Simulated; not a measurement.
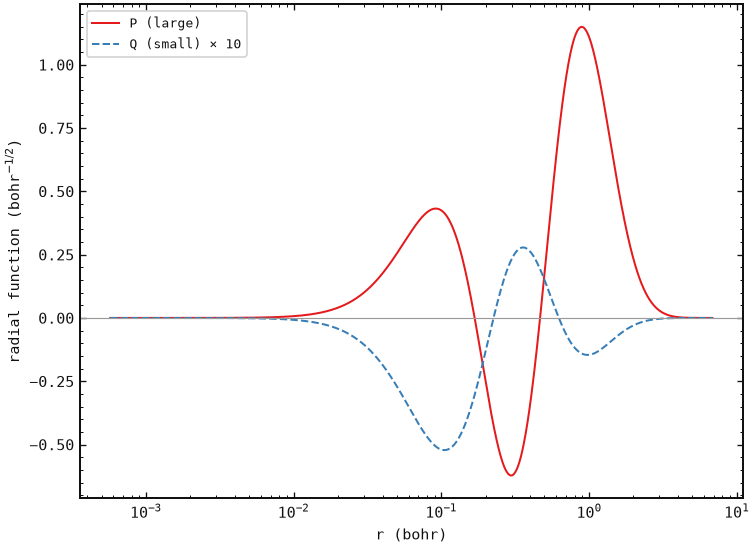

Ra²⁺ (Z = 88, 86 electrons); electrons: [Rn]. Theory: Dirac Kohn-Sham, exchange-only LDA, spin-unpolarised, spherical densities, point nucleus (computed with the in-house radial solver).

```
Z 88
configuration [Rn]
relativity Dirac
functional lda,
spin unpolarised
j_filling average
nucleus point
c 137.035999084
```

The plot shows the large and small radial components of one occupied spinor.

### Which spinor (n, l, j) is it?

It is 5d5/2. The spinor has κ = −3: the large component has l = 2 and 2 radial nodes (r = 0.168 and 0.467 bohr), the small one has l = 3. The small component carries 0.054 % of the norm; ⟨r⟩ = 1.01 bohr and the eigenvalue is −77.3 eV. The nodes of P give n − l − 1 and its extent picks the shell; Q has as many nodes as P for κ < 0 and one more for κ > 0.

Cost: the run behind this needed 0.2 s of wall time on one thread (processor not recorded).
